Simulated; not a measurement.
## Simulated STM of Ag(310)

Wanted: filled- and empty-state images of Ag(310).

Calculated with an electronic-structure code; plane-wave DFT, PBE-D3(BJ), built-in PAW, in the first sound run; inputs show where later runs differ.

## 1. The structure

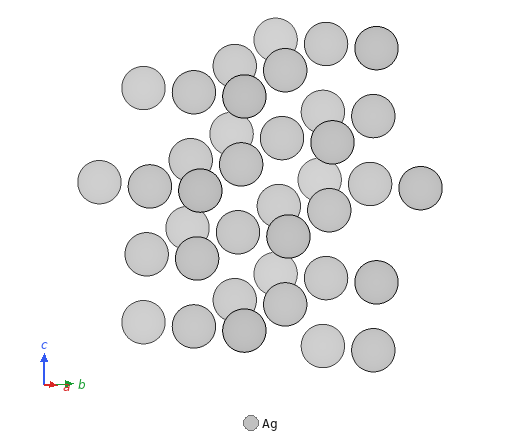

Start, viewed from the side, with the c axis up; silver light grey. 2×1×1 cells are drawn. Some periodic images of atoms are drawn too.

The cell holds 14 atoms: 14 Ag. Its edges and angles: a = 4.090 Å, b = 6.467 Å, c = 25.407 Å, α = 90.0°, β = 90.0°, γ = 90.0°. Vacuum lies along c.

## 2. Relaxing the slab

The structure is relaxed first, because levels and dipoles at a surface follow the positions of the outer atoms.

input.yaml

```yaml
crystal:
  lattice:
    - [4.09, 0.0, 0.0]
    - [0.0, 6.46685782, 0.0]
    - [0.0, 0.0, 25.4069151596]
  atoms:
    - { symbol: Ag, position: [0.5, 0.9, 0.3345545867] }
    - { symbol: Ag, position: [0.0, 0.2, 0.3600077272] }
    - { symbol: Ag, position: [0.5, 0.5, 0.3854608677] }
    - { symbol: Ag, position: [0.0, 0.8, 0.4109140082] }
    - { symbol: Ag, position: [0.5, 0.1, 0.4363671487] }
    - { symbol: Ag, position: [0.0, 0.4, 0.4618202892] }
    - { symbol: Ag, position: [0.5, 0.7, 0.4872734297] }
    - { symbol: Ag, position: [0.0, 0.0, 0.5127265703] }
    - { symbol: Ag, position: [0.5, 0.3, 0.5381797108] }
    - { symbol: Ag, position: [0.0, 0.6, 0.5636328513] }
    - { symbol: Ag, position: [0.5, 0.9, 0.5890859918] }
    - { symbol: Ag, position: [0.0, 0.2, 0.6145391323] }
    - { symbol: Ag, position: [0.5, 0.5, 0.6399922728] }
    - { symbol: Ag, position: [0.0, 0.8, 0.6654454133] }
kpoints:
  mp_grid: { grid: [7, 5, 1] }
hamiltonian:
  xc: pbe
  dispersion: d3bj
scf:
  occupations: { method: fermi_dirac, width: 0.1 }
  convergence: { dr2_threshold: 1.0e-08 }
efield:
  axis: 3
  dipole_correction: true
  ramp_position: 0.97
  ramp_width: 0.06
relax:
  f_tol: 0.015
  max_steps: 90
  constraints: [{ sites: [0, 1, 2, 3] }]
output:
  write_potential: true
  write_density: true
  volumetric_format: npy
```

Run with:

```sh
dft run input.yaml --threads 4 --pin off --max-ram 12288MiB --backend cpu --events-out ev --progress --plain --runs-dir out
```

Numbers of over 12 decimals in the logs are rounded to 6 here.

What it wrote:

```text
Engine: dft, aarch64-unknown-linux-gnu
Pseudopotentials: kind: paw
Pseudopotential: Ag, paw, valence charge 19, recommended cutoff 420 eV (normal), Ag.paw
Functional definition: PBE
  parameter kappa = 0.804
  parameter beta = 0.066725
  exchange = pbe_x(kappa = kappa, mu = beta*pi^2/3)
  correlation = pbe_c(beta = beta)
Crystal: 14 atoms, lattice volume = 671.999 Å³
Basis set: ecut = 420 eV, 13113 PW (Γ), exchange–correlation on 60×90×360 points (8 copies of the dense FFT grid, shifted against one another)
Bands: 160, of which v1, the nominal top of the filled ones, is band 133 counted from 1 (132 counted from 0)
Symmetry: 2 space group operations
k-points: 12 of 35 (time reversal used)
Non-local potential: Ag, projectors of the file, l = 0: 3, l = 1: 2, l = 2: 2, l = 3: 1
PAW form: soft (Blöchl's): semilocal exchange-correlation on the pseudo side does not see the compensation charge
PAW one-centre angular grid: Ag, 590 points (default); XC on 64 Gauss nodes
Initial density: superposition of atomic densities (neutral atoms: chi_scale 0, normalization atom), corrected by the library's trained network
Initial wavefunctions: pseudopotential atomic-orbital guess
Functional: x = pbe(κ = 0.804, μ = 0.219515), c = pbe(β = 0.066725)
SCF iter   1: F=—  HF=-106270.738560 eV  |F-HF|=—  |Δ(HF+E_count)|=         —  Δρ=9.42e-4  dr2=3.81e-2  ethr=1.77e-3  p=0.000 e·Å  D=1.00e-13 V/Å  ΔV_dip=-0.00 eV  dr2_dipole=3.26e-8  V_vac-E_F(+/−)=4.04/4.04 eV  ⟨swp⟩=6.3  Hψ=7464  notcnv=0  defer=122
efield: sawtooth ramp at fractional position 0.9700 (set: `efield.ramp_position`, or a place that a band, a saddle search or an elastic batch's reference lends), width 0.0600; the density the first Hamiltonian is built on has a dipole p = 0.000 e·Å; the dipole correction subtracts the counter field D = 1.00e-13 V/Å, which shifts the + side's vacuum level by -0.00 eV against the − side's; the planar-averaged density in the ramp window peaks in size at 2.5e-6 e/Å³
preconditioner: auto → LDOS  [metal: Δε(μ)=0.065 eV  Ē_g=8.850 eV  σ=0.100 eV  W_gap=0.16  n_scr=148 (ndim 8)  ℏωp=17.8 eV  f_vac=0.591  D(μ)=4.51/eV (n_scr^D=18)  β→1.0]
SCF iter   2: F=—  HF=-106270.752373 eV  |F-HF|=—  |Δ(HF+E_count)|=   1.38e-2  Δρ=7.45e-4  dr2=4.62e-3  ethr=1.43e-5  p=-0.000 e·Å  D=-4.64e-7 V/Å  ΔV_dip=0.00 eV  dr2_dipole=9.49e-10  V_vac-E_F(+/−)=4.16/4.16 eV  ⟨swp⟩=2.2  Hψ=3901  notcnv=0  defer=169
SCF iter   3: F=—  HF=-106270.751732 eV  |F-HF|=—  |Δ(HF+E_count)|=   6.42e-4  Δρ=5.25e-4  dr2=1.93e-3  ethr=1.74e-6  p=-0.000 e·Å  D=-3.13e-6 V/Å  ΔV_dip=0.00 eV  dr2_dipole=1.15e-8  V_vac-E_F(+/−)=4.16/4.16 eV  ⟨swp⟩=2.0  Hψ=3401  notcnv=0  defer=169
SCF iter   4: F=—  HF=-106270.751285 eV  |F-HF|=—  |Δ(HF+E_count)|=   4.47e-4  Δρ=1.03e-4  dr2=1.61e-4  ethr=7.25e-7  p=-0.000 e·Å  D=-1.51e-6 V/Å  ΔV_dip=0.00 eV  dr2_dipole=1.12e-9  V_vac-E_F(+/−)=4.16/4.16 eV  ⟨swp⟩=2.0  Hψ=2660  notcnv=0  defer=169
SCF iter   5: F=—  HF=-106270.751237 eV  |F-HF|=—  |Δ(HF+E_count)|=   4.79e-5  Δρ=4.09e-5  dr2=1.18e-5  ethr=6.03e-8  p=0.000 e·Å  D=3.62e-8 V/Å  ΔV_dip=-0.00 eV  dr2_dipole=1.96e-11  V_vac-E_F(+/−)=4.17/4.17 eV  ⟨swp⟩=2.0  Hψ=2673  notcnv=0  defer=169
SCF iter   6: F=—  HF=-106270.751414 eV  |F-HF|=—  |Δ(HF+E_count)|=   1.76e-4  Δρ=7.88e-6  dr2=5.58e-7  ethr=4.42e-9  p=-0.000 e·Å  D=-2.37e-7 V/Å  ΔV_dip=0.00 eV  dr2_dipole=9.14e-12  V_vac-E_F(+/−)=4.17/4.17 eV  ⟨swp⟩=2.1  Hψ=3411  notcnv=0  defer=169
SCF iter   7: F=—  HF=-106270.751414 eV  |F-HF|=—  |Δ(HF+E_count)|=   2.37e-7  Δρ=2.91e-6  dr2=6.72e-8  ethr=2.10e-10  p=0.000 e·Å  D=1.35e-7 V/Å  ΔV_dip=-0.00 eV  dr2_dipole=5.26e-13  V_vac-E_F(+/−)=4.17/4.17 eV  ⟨swp⟩=2.0  Hψ=2683  notcnv=0  defer=169
SCF iter   8: F=-106270.751414 eV  HF=-106270.751414 eV  |F-HF|=7.77e-9  |Δ(HF+E_count)|=   5.43e-8  Δρ=1.02e-6  dr2=6.77e-9  ethr=3.76e-12  p=-0.000 e·Å  D=-7.04e-8 V/Å  ΔV_dip=0.00 eV  dr2_dipole=7.79e-14  V_vac-E_F(+/−)=4.17/4.17 eV  ⟨swp⟩=9.0  Hψ=11629  notcnv=0
SCF 1 converged in 8 iterations: F = -106270.751414 eV  dr2 = 6.77e-9
  greatest PAW one-centre occupation: 1.000 electrons in one spin orbital (limit 2), on the Ag atom at site 7 (counted from 0), in its partial waves of l = 0
relax step   1: F+E_penalty+E_count = -106270.75141387 eV  Δ(F+E_penalty+E_count) = +0.000e0 eV  max|allowed force component| = 3.311e-1 eV/Å  Δτ_max = 0.0000 Å  (8 SCF iters, accepted)
Initial density: handed on by an earlier stage of this run
Initial wavefunctions: those handed on with the density
iter 1 solved again at ethr=6.88e-6 eV; its pass at ethr=3.10e-3 eV (dr2=1.83e-2 eV) is discarded
SCF iter   1: F=—  HF=-106270.787100 eV  |F-HF|=—  |Δ(HF+E_count)|=         —  Δρ=1.48e-3  dr2=1.51e-2  ethr=6.88e-6  p=-0.000 e·Å  D=-8.69e-8 V/Å  ΔV_dip=0.00 eV  dr2_dipole=2.68e-5  V_vac-E_F(+/−)=4.17/4.17 eV  ⟨swp⟩=2.1  Hψ=6238  notcnv=0  defer=184
efield: sawtooth ramp at fractional position 0.9700 (set: `efield.ramp_position`, or a place that a band, a saddle search or an elastic batch's reference lends), width 0.0600; the density the first Hamiltonian is built on has a dipole p = -0.000 e·Å; the dipole correction subtracts the counter field D = -8.69e-8 V/Å, which shifts the + side's vacuum level by +0.00 eV against the − side's; the planar-averaged density in the ramp window peaks in size at 3.6e-7 e/Å³
preconditioner: auto → LDOS  [metal: Δε(μ)=0.063 eV  Ē_g=8.896 eV  σ=0.100 eV  W_gap=0.16  n_scr=148 (ndim 8)  ℏωp=17.8 eV  f_vac=0.593  D(μ)=4.74/eV (n_scr^D=18)  β→1.0]
SCF iter   2: F=—  HF=-106270.787542 eV  |F-HF|=—  |Δ(HF+E_count)|=   4.42e-4  Δρ=1.58e-3  dr2=1.70e-2  ethr=5.69e-6  p=-0.007 e·Å  D=-1.95e-3 V/Å  ΔV_dip=0.05 eV  dr2_dipole=1.14e-4  V_vac-E_F(+/−)=4.21/4.16 eV  ⟨swp⟩=2.1  Hψ=3276  notcnv=0  defer=184
SCF iter   3: F=—  HF=-106270.782733 eV  |F-HF|=—  |Δ(HF+E_count)|=   4.81e-3  Δρ=2.80e-4  dr2=5.23e-4  ethr=5.69e-6  p=-0.004 e·Å  D=-1.13e-3 V/Å  ΔV_dip=0.03 eV  dr2_dipole=2.17e-5  V_vac-E_F(+/−)=4.19/4.16 eV  ⟨swp⟩=2.0  Hψ=3245  notcnv=0  defer=184
SCF iter   4: F=—  HF=-106270.782641 eV  |F-HF|=—  |Δ(HF+E_count)|=   9.24e-5  Δρ=1.19e-4  dr2=8.01e-5  ethr=1.96e-7  p=-0.005 e·Å  D=-1.34e-3 V/Å  ΔV_dip=0.03 eV  dr2_dipole=3.25e-6  V_vac-E_F(+/−)=4.20/4.16 eV  ⟨swp⟩=2.0  Hψ=3193  notcnv=0  defer=184
SCF iter   5: F=—  HF=-106270.782706 eV  |F-HF|=—  |Δ(HF+E_count)|=   6.53e-5  Δρ=2.45e-5  dr2=5.32e-6  ethr=3.01e-8  p=-0.005 e·Å  D=-1.39e-3 V/Å  ΔV_dip=0.04 eV  dr2_dipole=7.09e-7  V_vac-E_F(+/−)=4.20/4.16 eV  ⟨swp⟩=2.1  Hψ=3205  notcnv=0  defer=184
[...]
SCF iter   4: F=—  HF=-106270.783844 eV  |F-HF|=—  |Δ(HF+E_count)|=   2.21e-4  Δρ=4.27e-5  dr2=1.14e-5  ethr=5.50e-9  p=-0.006 e·Å  D=-1.63e-3 V/Å  ΔV_dip=0.04 eV  dr2_dipole=7.38e-8  V_vac-E_F(+/−)=4.20/4.16 eV  ⟨swp⟩=3.0  Hψ=3783  notcnv=0  defer=181
SCF iter   5: F=—  HF=-106270.783841 eV  |F-HF|=—  |Δ(HF+E_count)|=   2.69e-6  Δρ=4.52e-6  dr2=3.45e-7  ethr=4.29e-9  p=-0.006 e·Å  D=-1.62e-3 V/Å  ΔV_dip=0.04 eV  dr2_dipole=2.80e-8  V_vac-E_F(+/−)=4.20/4.16 eV  ⟨swp⟩=2.0  Hψ=3218  notcnv=0  defer=181
SCF iter   6: F=—  HF=-106270.783841 eV  |F-HF|=—  |Δ(HF+E_count)|=   6.48e-8  Δρ=1.52e-6  dr2=1.56e-8  ethr=1.30e-10  p=-0.006 e·Å  D=-1.62e-3 V/Å  ΔV_dip=0.04 eV  dr2_dipole=6.95e-11  V_vac-E_F(+/−)=4.20/4.16 eV  ⟨swp⟩=2.0  Hψ=2686  notcnv=0  defer=181
SCF iter   7: F=-106270.783841 eV  HF=-106270.783841 eV  |F-HF|=4.79e-9  |Δ(HF+E_count)|=   1.95e-8  Δρ=4.93e-7  dr2=1.67e-9  ethr=3.76e-12  p=-0.006 e·Å  D=-1.62e-3 V/Å  ΔV_dip=0.04 eV  dr2_dipole=1.33e-10  V_vac-E_F(+/−)=4.20/4.16 eV  ⟨swp⟩=8.0  Hψ=11132  notcnv=0
SCF 3 converged in 7 iterations: F = -106270.783841 eV  dr2 = 1.67e-9
relax step   3: F+E_penalty+E_count = -106270.78384126 eV  Δ(F+E_penalty+E_count) = -1.028e-3 eV  max|allowed force component| = 1.739e-2 eV/Å  Δτ_max = 0.0191 Å  (7 SCF iters, accepted)
SCF iter   1: F=—  HF=-106270.783791 eV  |F-HF|=—  |Δ(HF+E_count)|=         —  Δρ=9.21e-5  dr2=5.44e-5  ethr=2.25e-7  p=-0.006 e·Å  D=-1.62e-3 V/Å  ΔV_dip=0.04 eV  dr2_dipole=1.11e-7  V_vac-E_F(+/−)=4.20/4.16 eV  ⟨swp⟩=3.2  Hψ=3769  notcnv=0  defer=181
efield: sawtooth ramp at fractional position 0.9700 (set: `efield.ramp_position`, or a place that a band, a saddle search or an elastic batch's reference lends), width 0.0600; the density the first Hamiltonian is built on has a dipole p = -0.006 e·Å; the dipole correction subtracts the counter field D = -1.62e-3 V/Å, which shifts the + side's vacuum level by +0.04 eV against the − side's; the planar-averaged density in the ramp window peaks in size at 3.5e-7 e/Å³
preconditioner: auto → LDOS  [metal: Δε(μ)=0.066 eV  Ē_g=8.907 eV  σ=0.100 eV  W_gap=0.16  n_scr=148 (ndim 8)  ℏωp=17.8 eV  f_vac=0.593  D(μ)=4.77/eV (n_scr^D=18)  β→1.0]
SCF iter   2: F=—  HF=-106270.783829 eV  |F-HF|=—  |Δ(HF+E_count)|=   3.76e-5  Δρ=7.13e-5  dr2=5.21e-5  ethr=2.05e-8  p=-0.006 e·Å  D=-1.59e-3 V/Å  ΔV_dip=0.04 eV  dr2_dipole=5.63e-6  V_vac-E_F(+/−)=4.20/4.16 eV  ⟨swp⟩=3.0  Hψ=4247  notcnv=0  defer=181
SCF iter   3: F=—  HF=-106270.783797 eV  |F-HF|=—  |Δ(HF+E_count)|=   3.23e-5  Δρ=1.41e-5  dr2=1.60e-6  ethr=1.96e-8  p=-0.006 e·Å  D=-1.63e-3 V/Å  ΔV_dip=0.04 eV  dr2_dipole=1.89e-7  V_vac-E_F(+/−)=4.20/4.16 eV  ⟨swp⟩=2.0  Hψ=2739  notcnv=0  defer=181
SCF iter   4: F=—  HF=-106270.783935 eV  |F-HF|=—  |Δ(HF+E_count)|=   1.39e-4  Δρ=1.56e-5  dr2=1.42e-6  ethr=6.02e-10  p=-0.006 e·Å  D=-1.62e-3 V/Å  ΔV_dip=0.04 eV  dr2_dipole=1.33e-8  V_vac-E_F(+/−)=4.20/4.16 eV  ⟨swp⟩=2.6  Hψ=3612  notcnv=0  defer=181
SCF iter   5: F=—  HF=-106270.783935 eV  |F-HF|=—  |Δ(HF+E_count)|=   3.19e-7  Δρ=1.24e-6  dr2=2.43e-8  ethr=5.35e-10  p=-0.006 e·Å  D=-1.63e-3 V/Å  ΔV_dip=0.04 eV  dr2_dipole=5.28e-9  V_vac-E_F(+/−)=4.20/4.16 eV  ⟨swp⟩=2.0  Hψ=3242  notcnv=0  defer=181
SCF iter   6: F=-106270.783935 eV  HF=-106270.783935 eV  |F-HF|=1.21e-9  |Δ(HF+E_count)|=   7.99e-9  Δρ=3.39e-7  dr2=8.46e-10  ethr=3.76e-12  p=-0.006 e·Å  D=-1.63e-3 V/Å  ΔV_dip=0.04 eV  dr2_dipole=1.05e-10  V_vac-E_F(+/−)=4.20/4.16 eV  ⟨swp⟩=8.2  Hψ=11212  notcnv=0
SCF 4 converged in 6 iterations: F = -106270.783935 eV  dr2 = 8.46e-10
relax step   4: F+E_penalty+E_count = -106270.78393519 eV  Δ(F+E_penalty+E_count) = -9.393e-5 eV  max|allowed force component| = 2.099e-3 eV/Å  Δτ_max = 0.0048 Å  (6 SCF iters, accepted)
NSCF: frozen V_eff on 12 k-points
the band table was solved once a step of the walk had ended and its energy, with any forces and stress, was formed, with the checks that follow a solve (9376 applications of the Hamiltonian). They found nothing against the state; the energy, forces and stress were not computed again (output.eigenvalues in the input reference)
SCF converged after 6 iterations
Free energy (F): -106270.783935 eV
Harris-Foulkes:  -106270.783935 eV  (|F-HF|=1.21e-9)
Internal energy: -106270.631670 eV  (E = F + TS)
E sigma→0 (E₀):  -106270.707802 eV
Entropy (-TS):   -0.152266 eV (-10.876 meV/atom)
Fermi energy:    3.492513 eV
Dipole field:    D = -0.001635 V/Å  (p = -0.006073 e·Å, saw-weighted, corrected)
Work function:   Φ+ = 4.2025 eV   Φ− = 4.1610 eV
Levels:          The Fermi level and band energies are counted from a zero that moves with the ramp; work functions are not
--- Per-component energies (eV) ---
  E_band       = -6929.630697
  E_kinetic    = 7382.792665
  E_local      = -456665.530217  (includes V_loc(G=0)·N_el)
  E_nonlocal   = 1123.582837
  E_hartree    = 225140.228227
  E_xc         = -2583.164104
  E_vxc        = -3281.317899  (∫ρ·V_xc dr)
  E_paw        = -54632.878790  (= ΣΔE_a)
  E_vpaw       = -5769.617137  (= ΣTr[D̂ρ^β])
  E_aug_tail   = 0.004525  (compensation charges beyond the density's cutoff)
  E_efield     = 0.000005  (sawtooth field / dipole correction)
  E_vefield    = -0.002110  (∫n·V_field dr)
  E_ewald      = 173970.411479
  E_disp       = -6.078296  (pairwise vdW)
  E_smearing   = -0.152266  (= −TS)
  E_closure    = -0.000000  (closes the sum)
  Σ components = -106270.783935   (vs F -106270.783935, Δ=0.00e0)
--- Forces (eV/Å), atoms counted from 1 ---
  atom   1  Ag     0.00000000     0.03292024     0.31762656
  atom   2  Ag     0.00000000     0.03676728     0.03156955
  atom   3  Ag    -0.00000000     0.04814887    -0.10074288
  atom   4  Ag    -0.00000000    -0.11718602    -0.24924622
  atom   5  Ag    -0.00000000     0.00015950     0.00012379
  atom   6  Ag    -0.00000000     0.00043667    -0.00077360
  atom   7  Ag    -0.00000000    -0.00001115     0.00012259
  atom   8  Ag     0.00000000    -0.00033365     0.00053604
  atom   9  Ag     0.00000000    -0.00014241     0.00090914
  atom  10  Ag     0.00000000     0.00034409     0.00071170
  atom  11  Ag     0.00000000    -0.00018242    -0.00067874
  atom  12  Ag     0.00000000     0.00143287    -0.00031855
  atom  13  Ag     0.00000000    -0.00025195    -0.00069638
  atom  14  Ag    -0.00000000    -0.00209931     0.00085738
  max |Σ_I F_I| component: 2.61e-6 eV/Å
--- Band table (eV; the first three rows and the last of 12) ---
  k-point 0: bands = [... 129 lower, 1.7634, 1.7657, 2.4064, 2.9987, 3.0529, 4.2958, 4.7459, 4.9556, ... 23 higher]
  k-point 1: bands = [... 129 lower, 0.9065, 1.6477, 2.6061, 3.3144, 3.4502, 4.5125, 4.7410, 5.3303, ... 23 higher]
  k-point 2: bands = [... 129 lower, 0.7913, 1.3047, 2.0415, 3.1989, 4.1271, 4.9937, 5.2407, 5.6716, ... 23 higher]
  k-point 11: bands = [... 129 lower, 1.8995, 2.1235, 2.6422, 2.7210, 3.0473, 3.5703, 3.7681, 4.4446, ... 23 higher]
--- Relaxed structure (4 steps of the walk, 4 accepted, 0 SCFs on fresh bases) ---
  F+E_penalty+E_count = -106270.78393519 eV   max|allowed force component| = 2.099e-3 eV/Å
  atoms:
    - { symbol: Ag, position: [0.500000, 0.900000, 0.334555] }
    - { symbol: Ag, position: [0.0, 0.200000, 0.3600077272] }
    - { symbol: Ag, position: [0.500000, 0.500000, 0.3854608677] }
    - { symbol: Ag, position: [0.0, 0.800000, 0.4109140082] }
    - { symbol: Ag, position: [0.500000, 0.100990, 0.435718] }
    - { symbol: Ag, position: [-1.5746955765635132e-19, 0.401089, 0.461592] }
    - { symbol: Ag, position: [0.500000, 0.702397, 0.487875] }
    - { symbol: Ag, position: [2.454211931807818e-19, -0.00151185, 0.513082] }
    - { symbol: Ag, position: [0.500000, 0.296074, 0.537633] }
    - { symbol: Ag, position: [-5.161245381086799e-19, 0.595844, 0.562884] }
    - { symbol: Ag, position: [0.500000, 0.905468, 0.591226] }
    - { symbol: Ag, position: [1.145691860966341e-18, 0.199307, 0.616200] }
    - { symbol: Ag, position: [0.500000, 0.494432, 0.638513] }
    - { symbol: Ag, position: [-2.614780351875264e-18, 0.791196, 0.661654] }
```

It took 4.8 min on 4 threads of Arm Neoverse N1, shared host; peak memory 2.5 GiB; 19 min of CPU time.

The steps of the relaxation:

| step | energy less that of the first step (eV) | largest force component (eV/Å) |
| --- | --- | --- |
| 1 | 0.0000 | 0.3311 |
| 2 | -0.0314 | 0.0600 |
| 3 | -0.0324 | 0.0174 |
| 4 | -0.0325 | 0.0021 |

Forces are held to the 2 operations that the run works with; a distortion that breaks them can't arise in this run.

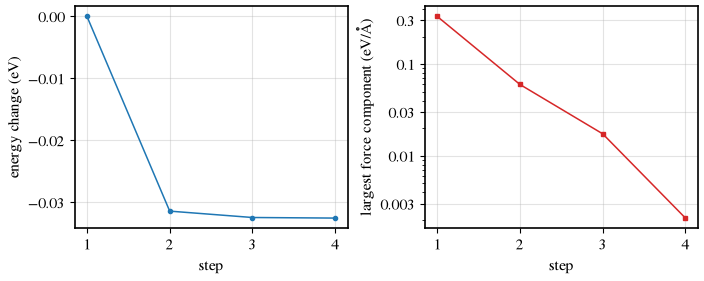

Energy and largest force along the relaxation.

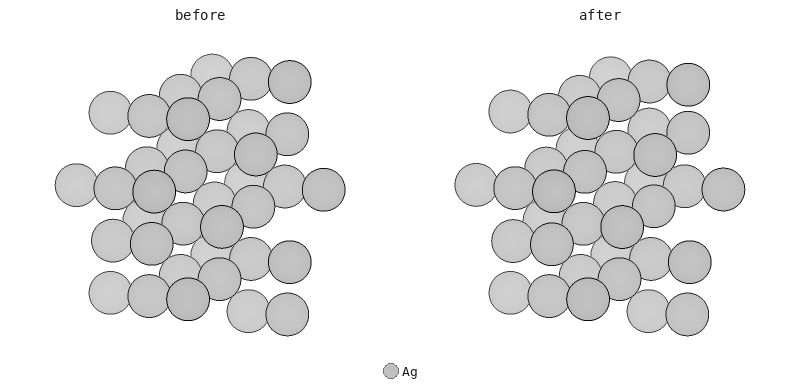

Before and after, at one scale.

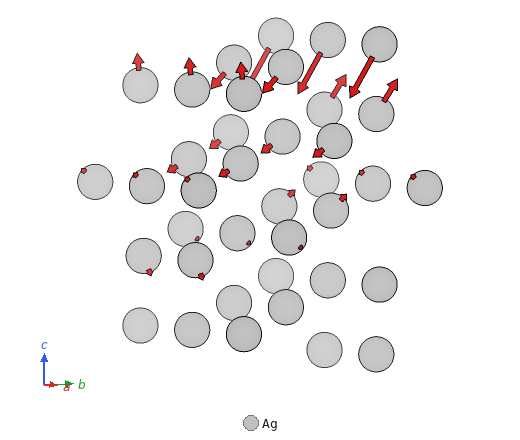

Displacements in the relaxation, exaggerated; the longest in the cell stands for 0.11 Å. 2×1×1 cells are drawn. Some periodic images of atoms are drawn too.

The atoms that moved most (Å):

| atom | dx | dy | dz | length |
| --- | --- | --- | --- | --- |
| Ag14 | 0.000 | -0.057 | -0.096 | 0.112 |
| Ag11 | 0.000 | 0.035 | 0.054 | 0.065 |
| Ag13 | 0.000 | -0.036 | -0.038 | 0.052 |
| Ag12 | 0.000 | -0.004 | 0.042 | 0.042 |
| Ag10 | 0.000 | -0.027 | -0.019 | 0.033 |
| Ag9 | 0.000 | -0.025 | -0.014 | 0.029 |
| Ag7 | 0.000 | 0.016 | 0.015 | 0.022 |
| Ag5 | 0.000 | 0.006 | -0.016 | 0.018 |

Final coordinates:

```cif
data_structure
_symmetry_space_group_name_H-M 'P 1'
_symmetry_Int_Tables_number 1
_cell_length_a 4.0900
_cell_length_b 6.4669
_cell_length_c 25.4069
_cell_angle_alpha 90.000
_cell_angle_beta 90.000
_cell_angle_gamma 90.000
_cell_volume 672.00
loop_
_atom_site_label
_atom_site_type_symbol
_atom_site_fract_x
_atom_site_fract_y
_atom_site_fract_z
_atom_site_occupancy
Ag1 Ag 0.50000 0.90000 0.33455 1
Ag2 Ag 0.00000 0.20000 0.36001 1
Ag3 Ag 0.50000 0.50000 0.38546 1
Ag4 Ag 0.00000 0.80000 0.41091 1
Ag5 Ag 0.50000 0.10099 0.43572 1
Ag6 Ag 0.00000 0.40109 0.46159 1
Ag7 Ag 0.50000 0.70240 0.48787 1
Ag8 Ag 0.00000 0.99849 0.51308 1
Ag9 Ag 0.50000 0.29607 0.53763 1
Ag10 Ag 0.00000 0.59584 0.56288 1
Ag11 Ag 0.50000 0.90547 0.59123 1
Ag12 Ag 0.00000 0.19931 0.61620 1
Ag13 Ag 0.50000 0.49443 0.63851 1
Ag14 Ag 0.00000 0.79120 0.66165 1
```

Numbers from this step:

- energy at zero smearing: -106270.7078 eV
- work function, upper face: 4.203 eV
- work function, lower face: 4.161 eV
- dipole along the normal: -0.006073 e·Å
- step between the vacuum levels: 0.04155 eV

The relaxation took 4 steps and lowered the energy by 0.033 eV; the largest force on the free atoms ends at 0.0021 eV/Å.

The work function of the upper face is 4.20 eV.

(Continued in part 2 of 3.)

[Logs are printed without paths, hosts, clocks, repeated set-up lines and the standing remarks that a program may print on its own settings, such as how far it seeks lower states.]

[Hosts, paths, dates, database ids (printed as entryN), source tags and the programs' standing remarks are cut or masked in the printed files.]
